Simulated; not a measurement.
# AlFH₅N: what the fields show

The calculation's input:

```
crystal:
  periodic: [false, false, false]
  atoms:
    - { symbol: Al, position_ang: [0.014121, -0.193832, 0.157669] }
    - { symbol: "N", position_ang: [0.006157, -0.11833, 2.040459] }
    - { symbol: H, position_ang: [-0.802043, -0.425763, 2.584084] }
    - { symbol: H, position_ang: [0.862279, -0.235454, 2.585015] }
    - { symbol: H, position_ang: [1.448219, -0.1144, -0.540221] }
    - { symbol: H, position_ang: [-1.40094, -0.437748, -0.541508] }
    - { symbol: F, position_ang: [-0.3032, 2.59134, 0.811141] }
    - { symbol: H, position_ang: [-0.241593, 2.070687, 1.595561] }
basis:
  gaussian: { orbitals: "6-31G*" }
hamiltonian:
  xc: pbe
  dispersion: d4
relax:
  f_tol: 0.03
  max_steps: 50
output:
  orbitals: {}
```

Launched as:

```sh
dft run input.yaml --threads 1 --pin off --max-ram 2048MiB --backend cpu --events-out ev --progress --plain --runs-dir out
```

The fields are those of the run's last geometry, not of the input's.

All numbers below come from RKS PBE-D4/6-31G* in the program.

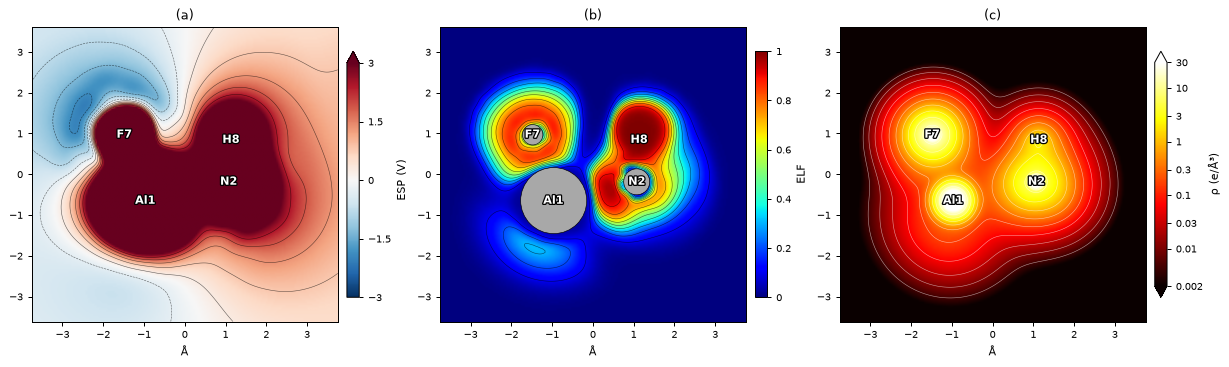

Figure 1. (a) molecular electrostatic potential; (b) ELF; (c) electron density on the plane of atoms N2, Al1 and F7. Grey discs cover the atomic cores in the ELF map.

### What does the map show?

The section cuts through Al, N, F and H sites. Al–F (1.70 Å): the density is about 0.77 e/Å³ at the midpoint; the ELF peaks at about 0.85 in the valence shell of F, 0.5 Å from its nucleus, and is about 0.30 at the midpoint. Al–N (2.09 Å): the density is about 0.44 e/Å³ at the midpoint; the ELF peaks at about 0.95 in the valence shell of N, 0.7 Å from its nucleus, and is about 0.75 at the midpoint. N–H (1.03 Å): the density is about 2.8 e/Å³ at the midpoint; the ELF climbs to about 1 towards the hydrogen, as it does in any bond to H: an ordinary covalent bond to hydrogen. The ELF also peaks beside F7, away from the bonds: lone-pair regions. In this plane, outside the dense part of the molecule, the potential is most negative (−2.1 V) near F7.

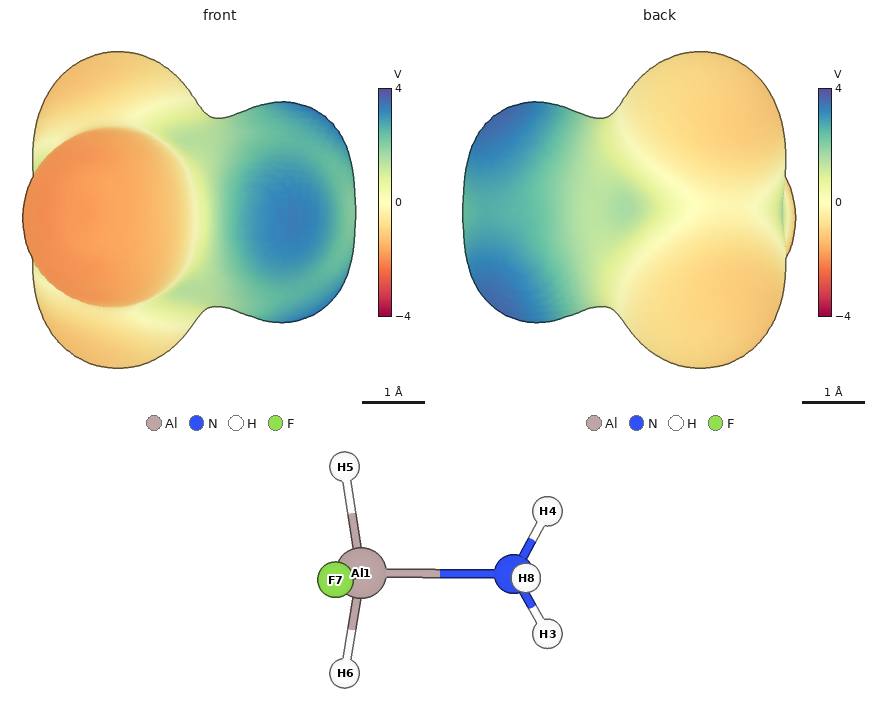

Figure 2. The electrostatic potential painted on the density surface at 0.004 e/bohr³, seen from the front and from behind; red is negative and blue positive. The bare structure is drawn below in the same view.

### Where is the surface potential most negative and most positive?

The most negative region (about −1.9 V, or −44 kcal/mol for a unit charge) lies over F7, the most positive (about +3.5 V, or +81 kcal/mol for a unit charge) over H3 and H4.

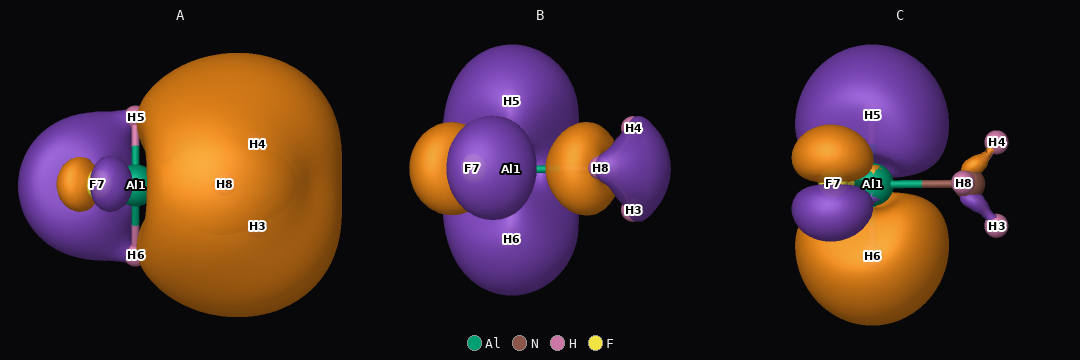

Figure 3. Three frontier orbitals at ±0.06 Å⁻³ᐟ² (orange and purple are the two phases), in no order.

### Order the three orbitals by energy and name them.

B is the HOMO−1 (−7.15 eV). It lies mainly on F7 (about 35 %), Al1 (about 25 %), H5 (about 15 %), H6 (about 15 %) and N2 (about 10 %). C is the HOMO (−5.95 eV). By Hirshfeld shares it lies mainly on Al1 (about 30 %), H5 (about 30 %), H6 (about 30 %) and F7 (about 10 %). A is the LUMO (−0.49 eV). It lies mainly on Al1 (about 25 %), N2 (about 20 %), H3 (about 15 %), H4 (about 15 %) and H8 (about 15 %).

### What is the HOMO–LUMO gap?

5.46 eV between the orbital energies.

The PBE-D4/6-31G* relaxation behind this (8 atoms in its input) needed 26 s of wall time on one thread of Arm Neoverse V2, with a peak memory of 0.12 GiB. The host was shared with other jobs. The program was a development build.
